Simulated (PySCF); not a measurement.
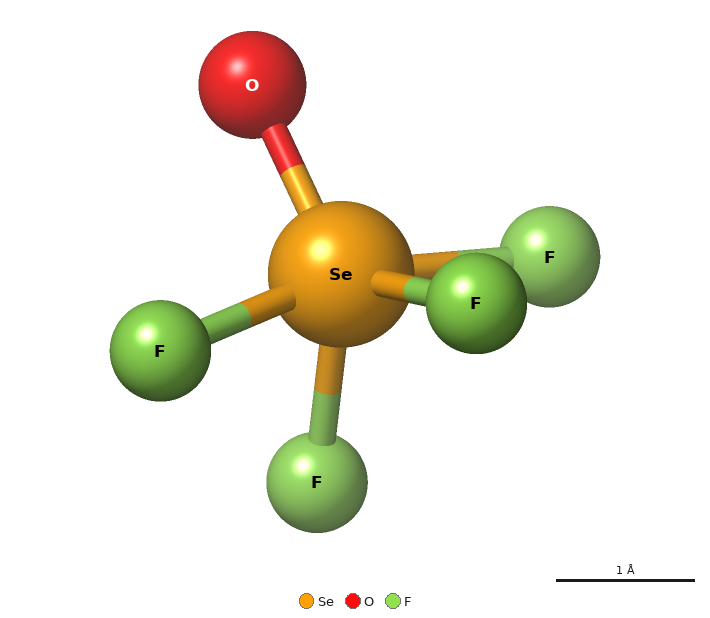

A ball-and-stick model of a molecule. Every bond is drawn as one stick, whatever its order.

Question: Which formula does it have?

Answer: SeOF₄, 6 atoms: 1 selenium, 1 oxygen and 4 fluorine.

Question: How many bonds of each kind are drawn?

Answer: 4 F–Se, 1 O–Se. Sticks follow a distance rule.

The parts below concern this one geometry. Atoms keep their numbers from picture to picture. Computed geometry: B3LYP/def2-SVP optimisation.

Geometry

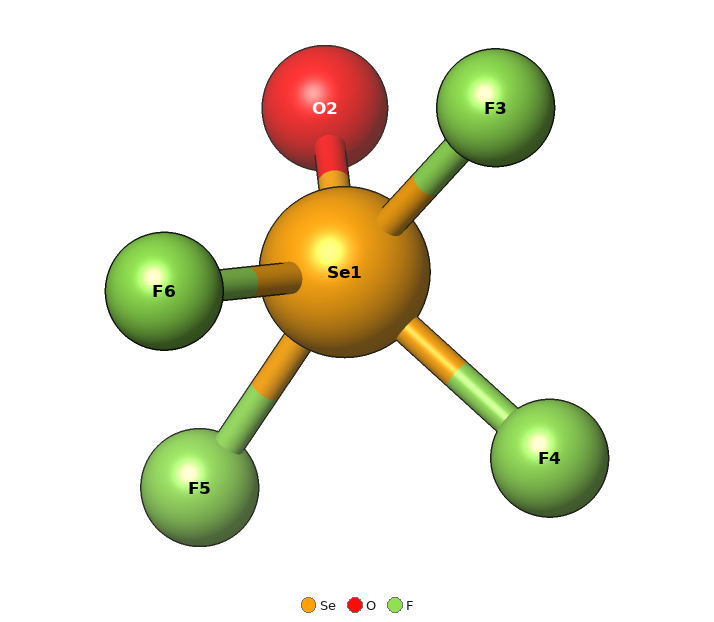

Numbered structure.

Estimate the angles O2–Se1–F3, O2–Se1–F4, F3–Se1–F5, F4–Se1–F6, F3–Se1–F4.

| angle | degrees |
| --- | --- |
| O2–Se1–F3 | 98.2 |
| O2–Se1–F4 | 125.3 |
| F3–Se1–F5 | 163.7 |
| F4–Se1–F6 | 109.5 |
| F3–Se1–F4 | 85.3 |

Electronic properties

Method: RKS-based B3LYP, Se def2-SVP, O def2-SVP, F def2-SVP; non-relativistic; density fitting (PySCF 2.14.0).

Question: Estimate the LUMO energy (Kohn–Sham orbital).

Answer: −4.34 eV.

Question: What is the mean static polarisability?

Answer: 27.6 bohr³.

Question: What is the dipole moment?

Answer: 0.70 D.

Question: What is the harmonic zero-point energy?

Answer: 35.9 kJ/mol.

Vibrations

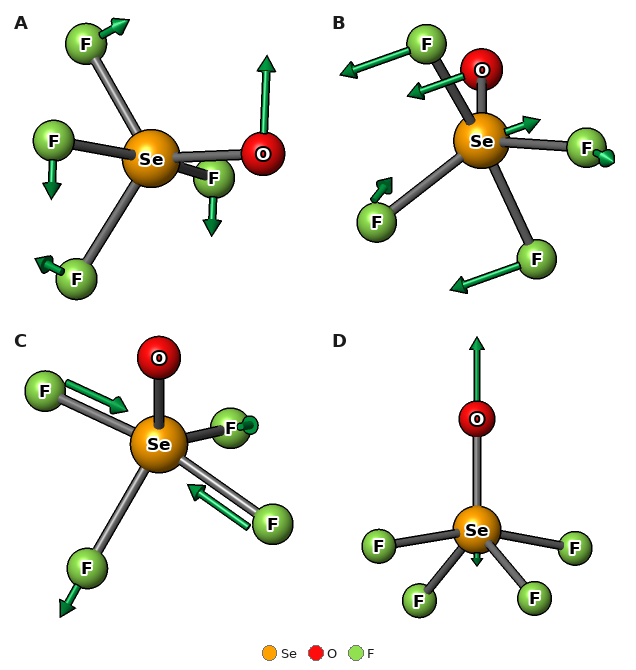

4 normal modes of one molecule or complex, as arrows. Harmonic vibrations computed with RKS-based B3LYP, Se def2-SVP, O def2-SVP, F def2-SVP; non-relativistic; density fitting (PySCF 2.14.0) at a stationary point of the same level.

Question: Match the panels to the wavenumbers 180 cm⁻¹, 357 cm⁻¹, 610 cm⁻¹, 1022 cm⁻¹.

Answer: A: 180 cm⁻¹, F–Se–O bending
B: 357 cm⁻¹, angle bending
C: 610 cm⁻¹, out-of-phase stretching of 4 F–Se bonds
D: 1022 cm⁻¹, O–Se stretching

Charges

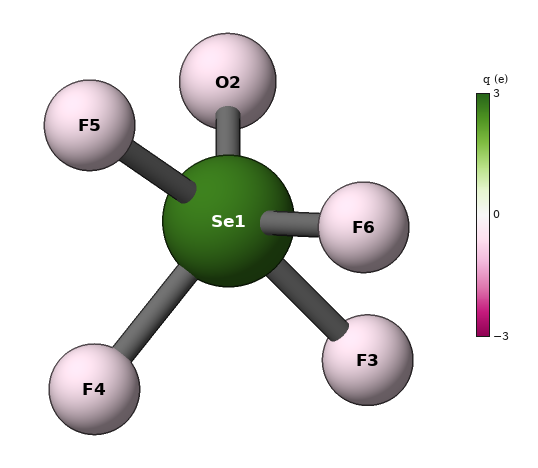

Atoms are coloured by their atomic polar tensor charges. Properties computed with RKS-based B3LYP, Se def2-SVP, O def2-SVP, F def2-SVP; non-relativistic; density fitting (PySCF 2.14.0).

Give the atomic polar tensor charges atom by atom.

| atom | value (e) |
| --- | --- |
| Se1 | 2.66 |
| O2 | −0.54 |
| F3 | −0.53 |
| F4 | −0.53 |
| F5 | −0.53 |
| F6 | −0.53 |

Timing: the PySCF run behind this (6 atoms in its input) took 41 s of wall time on 2 threads of AMD EPYC 9R45 (Zen 5). The host was shared with other jobs.
